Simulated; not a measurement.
# Layer-resolved density of states of Ba/Cu(100)

The density of states of Ba/Cu(100), projected onto the atoms of each layer (PBE, 6 × 6 k-points in the plane). Symbols along the top name the layers, the dashed line is the Fermi level. The brightest or darkest 1 % of values share one colour.

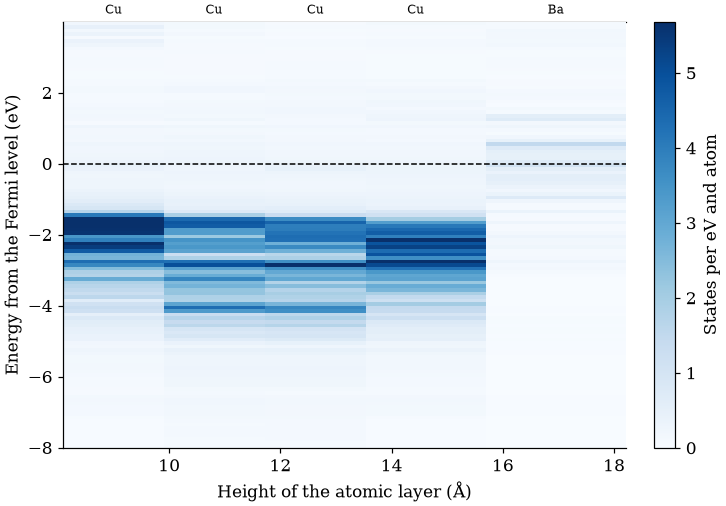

Within 1 eV of the Fermi level the Ba layer at 16.9 Å (one atom a cell, where full layers have four) has the most states, 0.54 per eV and atom, and the Cu layers at 12.6 and 14.4 Å the fewest, 0.24. There is one Ba atom to 26.1 Å² of surface. Ba sits on the upper face alone, in hollows; whether it would rather sit elsewhere isn't told here. The lower face is bare.

Values given without a source come from calculations.

Cost of the run (relaxation of atoms and DOS, PBE, BaCu16, 17 atoms, k-mesh 6×6×1, cutoff 420 eV): 6.5 min of wall time on 4 threads of Arm Neoverse V1, shared host.
